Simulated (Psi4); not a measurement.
# AsF$_{3}$: single-point calculation

System: AsF$_{3}$ (arsenic trifluoride), SMILES F[As](F)F.
Method: HF/cc-pVDZ, RHF (Psi4 1.11).

A bond length was changed on purpose from its optimised value.

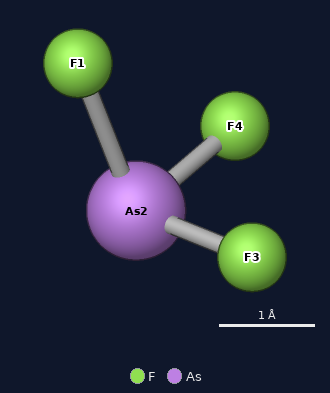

Fig. 1: The structure as given in the input (ball-and-stick view, seen at a tilt; atoms are numbered from 1 in the order of the input).

### Input file (input.inp)
```
memory 2200 mb

molecule {
  F     -0.83801417     0.98930375     2.99690910
  As    -0.87295898    -0.86405837    -0.23740629
  F      2.27517356    -1.63637054    -0.21304772
  F     -0.55966129     1.75287216    -2.12458129
  units au
  symmetry c1
}

set puream true
set e_convergence 1e-09
set d_convergence 1e-08
set scf_type pk

energy_value, wavefunction = energy('hf/cc-pVDZ', return_wfn=True)
oeprop(wavefunction, 'QUADRUPOLE', 'MAYER_INDICES', 'WIBERG_LOWDIN_INDICES')
print_variables()
```

Launch command:
```bash
psi4 -i input.inp -o input.out -n 1
```

### Output
```
Psi4 1.11 release

   => Loading Basis Set <=

    Name: CC-PVDZ
    Role: ORBITAL
    Keyword: BASIS

         ---------------------------------------------------------
                                   SCF
                              RHF Reference
                        1 Threads,   2098 MiB Core
         ---------------------------------------------------------

  ==> Geometry <==

    Molecular point group: c1
    Full point group: C1

    Geometry (in Bohr), charge = 0, multiplicity = 1:

       Center              X                  Y                   Z               Mass
    ------------   -----------------  -----------------  -----------------  -----------------
         F           -0.468596365760     1.320786118417     3.036794760499    18.998403162730
         AS          -0.503541175760    -0.532576001583    -0.197520629501    74.921594570000
         F            2.644591364240    -1.304888171583    -0.173162059501    18.998403162730
         F           -0.190243485760     2.084354528417    -2.084695629501    18.998403162730

  Running in c1 symmetry.

  Rotational constants: A =      0.18973  B =      0.16398  C =      0.12282 [cm^-1]
  Rotational constants: A =   5687.92050  B =   4916.09219  C =   3682.05343 [MHz]
  Nuclear repulsion =  310.979711829064627

  Charge       = 0
  Multiplicity = 1
  Electrons    = 60
  Nalpha       = 30
  Nbeta        = 30

  ==> Algorithm <==

  SCF Algorithm Type is PK.
  DIIS enabled.
  MOM disabled.
  Fractional occupation disabled.
  Guess Type is SAD.
  Energy threshold   = 1.00e-09
  Density threshold  = 1.00e-08
  Integral threshold = 1.00e-12

  ==> Primary Basis <==

  Basis Set: CC-PVDZ
    Blend: CC-PVDZ
    Number of shells: 29
    Number of basis functions: 69
    Number of Cartesian functions: 74
    Spherical Harmonics?: true
    Max angular momentum: 2

  ==> Integral Setup <==

  Using in-core PK algorithm.
   Calculation information:
      Number of atoms:                   4
      Number of AO shells:              29
      Number of primitives:            156
      Number of atomic orbitals:        74
      Number of basis functions:        69

      Integral cutoff                 1.00e-12
      Number of threads:                 1

  Performing in-core PK
  Using 5834640 doubles for integral storage.
  We computed 90242 shell quartets total.
  Whereas there are 94830 unique shell quartets.

  ==> DiskJK: Disk-Based J/K Matrices <==

    J tasked:                  Yes
    K tasked:                  Yes
    wK tasked:                  No
    Memory [MiB]:             1573
    Schwarz Cutoff:          1E-12

  Minimum eigenvalue in the overlap matrix is 4.5294736521E-02.
  Reciprocal condition number of the overlap matrix is 1.6143068410E-02.
    Using symmetric orthogonalization.

  ==> Pre-Iterations <==

  SCF Guess: Superposition of Atomic Densities via on-the-fly atomic UHF (no occupation information).

   -------------------------
    Irrep   Nso     Nmo
   -------------------------
     A         69      69
   -------------------------
    Total      69      69
   -------------------------

  ==> Iterations <==

                        Total Energy        Delta E     RMS |[F,P]|

   @RHF iter SAD: -2527.72238775152891   -2.52772e+03   0.00000e+00
   @RHF iter   1: -2532.31501712266117   -4.59263e+00   1.21338e-02 DIIS/ADIIS
   @RHF iter   2: -2532.51692884046952   -2.01912e-01   2.64102e-03 DIIS/ADIIS
   @RHF iter   3: -2532.52547674426387   -8.54790e-03   8.84859e-04 DIIS/ADIIS
   @RHF iter   4: -2532.52680319114461   -1.32645e-03   1.97331e-04 DIIS/ADIIS
   @RHF iter   5: -2532.52691586862693   -1.12677e-04   3.24780e-05 DIIS
   @RHF iter   6: -2532.52692288947810   -7.02085e-06   1.44391e-05 DIIS
   @RHF iter   7: -2532.52692418008428   -1.29061e-06   6.44240e-06 DIIS
   @RHF iter   8: -2532.52692438298709   -2.02903e-07   1.72213e-06 DIIS
   @RHF iter   9: -2532.52692440562305   -2.26360e-08   3.24410e-07 DIIS
   @RHF iter  10: -2532.52692440644387   -8.20819e-10   7.00601e-08 DIIS
   @RHF iter  11: -2532.52692440648707   -4.32010e-11   2.19355e-08 DIIS
   @RHF iter  12: -2532.52692440649298   -5.91172e-12   5.19302e-09 DIIS
  Energy and wave function converged.

  ==> Post-Iterations <==

    Orbital Energies [Eh]
    ---------------------

    Doubly Occupied:

       1A   -432.814663     2A    -56.526490     3A    -50.373091
       4A    -50.372887     5A    -50.371860     6A    -26.335804
       7A    -26.335797     8A    -26.261894     9A     -8.222269
      10A     -6.075051    11A     -6.074208    12A     -6.069295
      13A     -2.306223    14A     -2.304464    15A     -2.298550
      16A     -2.296944    17A     -2.293859    18A     -1.638069
      19A     -1.608086    20A     -1.510117    21A     -0.887070
      22A     -0.732249    23A     -0.719628    24A     -0.714987
      25A     -0.680148    26A     -0.658398    27A     -0.631034
      28A     -0.594576    29A     -0.593874    30A     -0.497071

    Virtual:

      31A      0.060813    32A      0.084850    33A      0.167238
      34A      0.428033    35A      0.505038    36A      0.525172
      37A      0.527961    38A      0.636375    39A      0.639088
      40A      0.665961    41A      0.836613    42A      0.899418
      43A      1.464564    44A      1.486636    45A      1.514597
      46A      1.518880    47A      1.531634    48A      1.545419
      49A      1.612721    50A      1.635899    51A      1.646272
      52A      2.352569    53A      2.393714    54A      2.613932
      55A      3.913775    56A      3.936612    57A      3.940298
      58A      3.942976    59A      3.945630    60A      3.959205
      61A      3.970447    62A      4.026463    63A      4.030613
      64A      4.052559    65A      4.060985    66A      4.065228
      67A      4.087167    68A      4.202532    69A      4.224310

    Final Occupation by Irrep:
              A
    DOCC [    30 ]
    NA   [    30 ]
    NB   [    30 ]

  @RHF Final Energy: -2532.52692440649298

   => Energetics <=

    Nuclear Repulsion Energy =            310.9797118290646267
    One-Electron Energy =               -4149.4159604578908329
    Two-Electron Energy =                1305.9093242223334528
    Total Energy =                      -2532.5269244064929808

Computation Completed

Properties will be evaluated at   0.000000,   0.000000,   0.000000 [a0]

Properties computed using the SCF density matrix

 Multipole Moments:

 ------------------------------------------------------------------------------------
     Multipole            Electronic (a.u.)      Nuclear  (a.u.)        Total (a.u.)
 ------------------------------------------------------------------------------------

 L = 1.  Multiply by 2.5417464519 to convert [e a0] to [Debye]
 Dipole X            :         -2.0706620            1.2549048           -0.8157572
 Dipole Y            :         -2.4291346            1.3272642           -1.1018704
 Dipole Z            :         -1.2361118            0.4922529           -0.7438590
 Magnitude           :                                                    1.5597770

 ------------------------------------------------------------------------------------

	total time  =         36 seconds =       0.60 minutes

Properties will be evaluated at   0.000000,   0.000000,   0.000000 [a0]
OEProp: No title given, name of density matrix used for the following properties is 'SCF density'

 Multipole Moments:

 ------------------------------------------------------------------------------------
     Multipole            Electronic (a.u.)      Nuclear  (a.u.)        Total (a.u.)
 ------------------------------------------------------------------------------------

 L = 1.  Multiply by 2.5417464519 to convert [e a0] to [Debye]
 Dipole X            :         -2.0706620            1.2549048           -0.8157572
 Dipole Y            :         -2.4291346            1.3272642           -1.1018704
 Dipole Z            :         -1.2361118            0.4922529           -0.7438590
 Magnitude           :                                                    1.5597770

 L = 2.  Multiply by 1.3450342976 to convert [e a0^2] to [Debye ang]
 Quadrupole XX       :        -97.8001411           73.6140202          -24.1861209
 Quadrupole XY       :         32.4264251          -31.3473777            1.0790474
 Quadrupole XZ       :         10.6625760          -10.0771946            0.5853814
 Quadrupole YY       :       -103.8973545           79.4857137          -24.4116408
 Quadrupole YZ       :         -2.9089902            2.4964451           -0.4125452
 Quadrupole ZZ       :       -150.3512569          123.6700456          -26.6812113
 Traceless XX        :         19.5494431          -18.6425730            0.9068701
 Traceless YY        :         13.4522297          -12.7708795            0.6813502
 Traceless ZZ        :        -33.0016727           31.4134524           -1.5882203

 ------------------------------------------------------------------------------------

  Mayer Bond Indices:

  Irrep: 1 Size: 4 x 4

                 1                   2                   3                   4

    1     0.00000000000000     0.74200527119970     0.01272257497828     0.01272252299397
    2     0.74200527119970     0.00000000000000     0.86026261157220     0.86025742235379
    3     0.01272257497828     0.86026261157220     0.00000000000000     0.01133778062647
    4     0.01272252299397     0.86025742235379     0.01133778062647     0.00000000000000

  Atomic Valences:

 #  #
 Irrep: 1
      1:    0.767450369171942
      2:    2.462525305125690
      3:    0.884322967176951
      4:    0.884317725974229

  Wiberg Bond Indices using Orthogonal Lowdin Orbitals:

  Irrep: 1 Size: 4 x 4

                 1                   2                   3                   4

    1     0.00000000000000     0.93045383602256     0.02595643143642     0.02595600809967
    2     0.93045383602256     0.00000000000000     1.20956521664552     1.20955343637945
    3     0.02595643143642     1.20956521664552     0.00000000000000     0.03155321558829
    4     0.02595600809967     1.20955343637945     0.03155321558829     0.00000000000000

  Atomic Valences:

 #  #
 Irrep: 1
      1:    0.982366275558650
      2:    3.349572489047524
      3:    1.267074863670230
      4:    1.267062660067408

  Variable Map:
  ----------------------------------------------------------------------------
  "CURRENT ENERGY"           =>   -2532.526924406493
  "CURRENT REFERENCE ENERGY" =>   -2532.526924406493
  "DD SOLVATION ENERGY"      =>       0.000000000000
  "HF KINETIC ENERGY"        =>    2531.228653867606
  "HF POTENTIAL ENERGY"      =>   -5063.755578274098
  "HF TOTAL ENERGY"          =>   -2532.526924406493
  "HF VIRIAL RATIO"          =>       2.000512901328
  "NUCLEAR REPULSION ENERGY" =>     310.979711829065
  "ONE-ELECTRON ENERGY"      =>   -4149.415960457891
  "PCM POLARIZATION ENERGY"  =>       0.000000000000
  "PE ENERGY"                =>       0.000000000000
  "SCF ITERATION ENERGY"     =>   -2532.526924406493
  "SCF ITERATIONS"           =>      12.000000000000
  "SCF TOTAL ENERGY"         =>   -2532.526924406493
  "TWO-ELECTRON ENERGY"      =>    1305.909324222333

  Array Variable Map:
  ----------------------------------------------------------------------------
  "CURRENT DIPOLE"           =>      -0.815757182830 ... -0.743858974456 1 by 3
  "DIPOLE"                   =>      -0.815757182830 ... -0.743858974456 1 by 3
  "QUADRUPOLE"               =>     -24.186120908330 ... -26.681211281408 1 by 6
  "SCF DIPOLE"               =>      -0.815757182830 ... -0.743858974456 1 by 3
  "SCF TOTAL ENERGIES"       =>   -2527.722387751529 ... -2532.526924406493 1 by 13

    Psi4 run time: 0:00:35.87
```

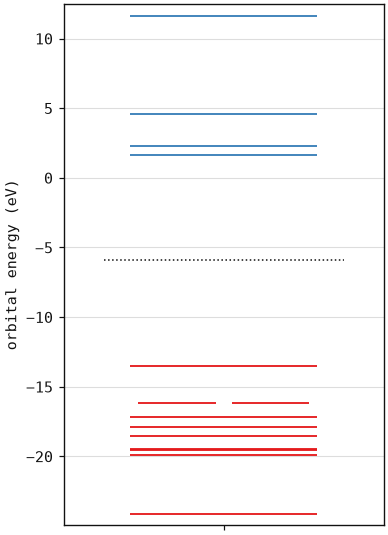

Fig. 2: Orbital energies near the frontier; the dotted line parts filled from empty levels, and levels within 0.02 eV of each other stand side by side. Highest filled −13.53 eV, lowest empty 1.65 eV, 15.18 eV apart.

### Results in brief

- outcome: converged
- total energy: −2532.526924 hartree
- basis functions: 69
- HOMO: −13.53 eV
- LUMO: 1.65 eV
- dipole moment: 3.96 D
- hardware: 1 thread of Intel Xeon @ 2.50GHz (Skylake/Cascade Lake), 189 GiB of memory available, shared host
- wall time: 39 s
- peak memory: 0.43 GiB
